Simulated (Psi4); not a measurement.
# AuF (SMILES [F][Au]) at revPBE/def2-TZVPP (core potential)

Aim: the energy change on altering one bond length of AuF at revPBE/def2-TZVPP (core potential), from 2 runs. 

The calculation is run with Psi4 1.11.

4 further runs of the same task are left out: 2 that didn't finish, 2 set aside as unsound or not needed. Runs told in other sessions of the task aren't counted.

### 1 The structure to begin with

AuF: 2 atoms, total charge 0, spin state singlet. SMILES: `[F][Au]`. The shape is that of a PBE0-D4/def2-TZVP optimisation.

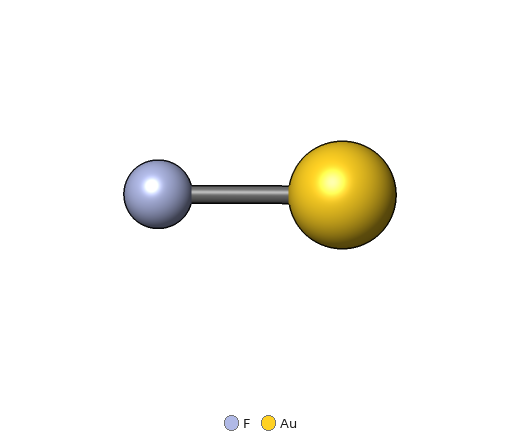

Viewed from a chosen angle; fluorine light blue, gold amber.

### 2 Energy and gradient at revPBE/def2-TZVPP (core potential)

input.dat reads:

```
memory 1600 MB

molecule system {
  0 1
  F
  Au 1 1.938742
  units angstrom
  symmetry c1
  no_reorient
  no_com
}

set globals {
  basis def2-TZVPP
  puream true
  e_convergence 1e-09
  d_convergence 1e-08
  scf_type pk
  dft_radial_points 99
  dft_spherical_points 590
}

E, wfn = gradient('revpbe', return_wfn=True)
print_variables()
```

Run with:

```sh
psi4 -n 1 input.dat output.dat
```

output.dat, cut to the lines that bear on the results:

```text
[...]
    !!!  WARNING: ECP capability is in beta. Please check occupations closely.  !!!
[...]
  Running in c1 symmetry.
[...]
  Nuclear repulsion =   46.674236708427429
[...]
  Multiplicity = 1
[...]
  Nalpha       = 14
  Nbeta        = 14
[...]
    Number of basis functions: 87
[...]
   @RKS iter   1:  -235.51525940899248   -3.46245e-01   6.70098e-03 DIIS/ADIIS
[...]
   @RKS iter  12:  -235.64080185499739   -5.68434e-13   2.41395e-09 DIIS
[...]
    Orbital Energies [Eh]
    ---------------------
    Doubly Occupied:
       1A    -24.223898     2A     -4.031816     3A     -2.260452
       4A     -2.239148     5A     -2.239148     6A     -1.008018
       7A     -0.402399     8A     -0.343007     9A     -0.343007
      10A     -0.284540    11A     -0.284540    12A     -0.258764
      13A     -0.258106    14A     -0.258106
[...]
  @RKS Final Energy:  -235.64080185499739
   => Energetics <=
    Nuclear Repulsion Energy =             46.6742367084274292
    One-Electron Energy =                -471.2186639313706564
    Two-Electron Energy =                 212.2204769547219030
    DFT Exchange-Correlation Energy =     -23.3168515867760640
    Empirical Dispersion Energy =           0.0000000000000000
    VV10 Nonlocal Energy =                  0.0000000000000000
    Total Energy =                       -235.6408018549973917
[...]
 Multipole Moments:
 ------------------------------------------------------------------------------------
     Multipole            Electronic (a.u.)      Nuclear  (a.u.)        Total (a.u.)
 ------------------------------------------------------------------------------------
 L = 1.  Multiply by 2.5417464519 to convert [e a0] to [Debye]
 Dipole X            :          0.0000001            0.0000000            0.0000001
 Dipole Y            :          0.0000001            0.0000000            0.0000001
 Dipole Z            :         25.3937927          -23.9489814            1.4448113
 Magnitude           :                                                    1.4448113
[...]
  -Total Gradient:
     Atom            X                  Y                   Z
    ------   -----------------  -----------------  -----------------
       1       -0.000000001019    -0.000000000919     0.006321773030
       2        0.000000001020     0.000000000919    -0.006314873567
[...]
```

Run time: 12 s. Hardware: 1 thread of AMD EPYC 7R32 (Zen 2), shared host; peak memory 0.57 GiB.

### 3 The distorted shape, same level

run.py reads:

```python
import psi4

psi4.set_memory('1600 MB')
psi4.set_num_threads(1)
psi4.set_output_file('auf.out', False)

molecule = psi4.geometry("""
0 1
F      1.664688    -0.624146     0.828594
Au    -0.810300     0.267000    -0.411300
symmetry c1
""")

psi4.set_options({
    'puream': True,
    'e_convergence': 1e-09,
    'd_convergence': 1e-08,
    'scf_type': 'pk',
    'dft_radial_points': 99,
    'dft_spherical_points': 590,
})

e, wfn = psi4.gradient("revpbe/def2-TZVPP", molecule=molecule, return_wfn=True)
print('gradient / Eh bohr^-1')
print(e.np.round(6))
print(f'energy = {wfn.energy():.10f} Eh')
```

Run with:

```sh
python run.py
```

auf.out, cut to the lines that bear on the results:

```text
[...]
    !!!  WARNING: ECP capability is in beta. Please check occupations closely.  !!!
[...]
  Running in c1 symmetry.
[...]
  Nuclear repulsion =   31.116300003727407
[...]
  Multiplicity = 1
[...]
  Nalpha       = 14
  Nbeta        = 14
[...]
    Number of basis functions: 87
[...]
   @RKS iter   1:  -235.33140081615571   -3.18125e-01   8.11520e-03 DIIS/ADIIS
[...]
   @RKS iter  19:  -235.57374540390899   -7.01164e-11   7.06665e-09 DIIS
[...]
    Orbital Energies [Eh]
    ---------------------
    Doubly Occupied:
       1A    -24.173049     2A     -4.037022     3A     -2.255093
       4A     -2.251847     5A     -2.251847     6A     -0.933475
       7A     -0.312453     8A     -0.307752     9A     -0.307752
      10A     -0.305527    11A     -0.305527    12A     -0.273492
      13A     -0.241970    14A     -0.241970
[...]
  @RKS Final Energy:  -235.57374540390899
   => Energetics <=
    Nuclear Repulsion Energy =             31.1163000037274067
    One-Electron Energy =                -440.4558252255376374
    Two-Electron Energy =                 197.0421624894147783
    DFT Exchange-Correlation Energy =     -23.2763826715135522
    Empirical Dispersion Energy =           0.0000000000000000
    VV10 Nonlocal Energy =                  0.0000000000000000
    Total Energy =                       -235.5737454039089869
[...]
 Multipole Moments:
 ------------------------------------------------------------------------------------
     Multipole            Electronic (a.u.)      Nuclear  (a.u.)        Total (a.u.)
 ------------------------------------------------------------------------------------
 L = 1.  Multiply by 2.5417464519 to convert [e a0] to [Debye]
 Dipole X            :         -0.0000001           -0.0000000           -0.0000001
 Dipole Y            :         -0.0000002           -0.0000000           -0.0000002
 Dipole Z            :        -38.2162993           35.9233079           -2.2929914
 Magnitude           :                                                    2.2929914
[...]
  -Total Gradient:
     Atom            X                  Y                   Z
    ------   -----------------  -----------------  -----------------
       1        0.000000001764     0.000000005008     0.032059544345
       2       -0.000000001763    -0.000000005008    -0.032060174701
[...]
```

Standard output:

```text
gradient / Eh bohr^-1
[[ 0.       0.       0.03206]
 [-0.      -0.      -0.03206]]
energy = -235.5737454039 Eh
```

Wall time 13 s (1 thread of AMD EPYC 7R32 (Zen 2), shared host); peak memory 0.55 GiB.

### 4 Outcome

Level: revPBE/def2-TZVPP (core potential).

```
                                                          quantity          value
                                         first shape: total energy  -235.64080 Eh
                                        first shape: dipole moment         3.67 D
                                          first shape: HOMO energy       -7.02 eV
                                          first shape: LUMO energy       -4.90 eV
                                        first shape: HOMO–LUMO gap        2.12 eV
                             first shape: largest force on an atom     0.325 eV/Å
                                     distorted shape: total energy  -235.57375 Eh
                                    distorted shape: dipole moment         5.83 D
                                      distorted shape: HOMO energy       -6.58 eV
                                      distorted shape: LUMO energy       -6.31 eV
                                    distorted shape: HOMO–LUMO gap        0.28 eV
                         distorted shape: largest force on an atom     1.649 eV/Å
energy change with the F1–Au2 bond stretched from 1.939 to 2.908 Å       1.825 eV
```

What this shows: One bond (distorted shape) is far stretched, which a spin-restricted single reference describes badly; a broken-symmetry solution may lie lower. With the F1–Au2 bond stretched from 1.939 to 2.908 Å the energy rises by 1.82 eV (42 kcal/mol). The first shape isn't relaxed at this level, so the change isn't measured from a minimum. A restricted reference can't describe the breaking bond well at this length. The largest force (first shape) is 0.33 eV/Å: the shape isn't a stationary point for this species at this level.
